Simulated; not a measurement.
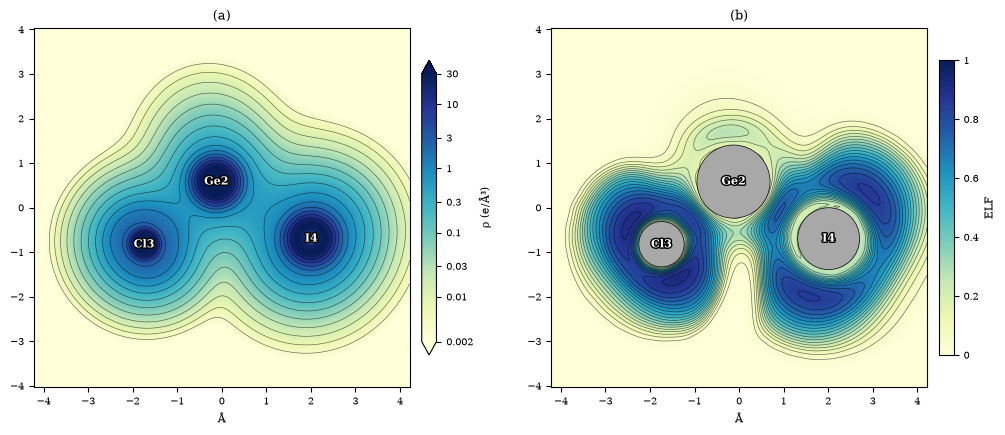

The picture shows: Cl₂GeHI (SMILES [Cl][GeH]([Cl])[I]). (a) electron density; (b) ELF on the plane of atoms Cl3, Ge2 and I4. Grey discs cover the atomic cores in the ELF map.

Core potentials replace the inner electrons of I.

Level of theory: SCF cam_b3lyp, Gaussian basis.

```json
{"atom": "Cl", "x (Å)": "-0.9332", "y (Å)": "-0.3796", "z (Å)": "1.9027"}
{"atom": "Ge", "x (Å)": "0.0765", "y (Å)": "0.1142", "z (Å)": "0.0579"}
{"atom": "Cl", "x (Å)": "1.7159", "y (Å)": "-1.2437", "z (Å)": "-0.1771"}
{"atom": "I", "x (Å)": "-1.4179", "y (Å)": "-0.1316", "z (Å)": "-1.9196"}
{"atom": "H", "x (Å)": "0.6085", "y (Å)": "1.5670", "z (Å)": "0.0947"}
```

Describe what can be read from this map.

Answer.
- The section cuts through Ge, Cl and I sites.
- Ge–Cl (2.14 Å): ρ is about 0.75 e/Å³ halfway; the ELF peaks at about 0.85 in the valence shell of Cl, 0.8 Å from its nucleus, and is about 0.65 at the midpoint.
- Ge–I (2.49 Å): the density is about 0.6 e/Å³ at the midpoint; the ELF peaks at about 0.75 in the valence shell of I, 1.2 Å from its nucleus, and is about 0.75 at the midpoint.
- The ELF also peaks beside I4 and Cl3, away from the bonds: lone-pair regions.

Timing: the run behind this (5 atoms in its input) took 6.7 s of wall time on one thread of Arm Neoverse V2. The host was shared with other jobs. The program was a development build.
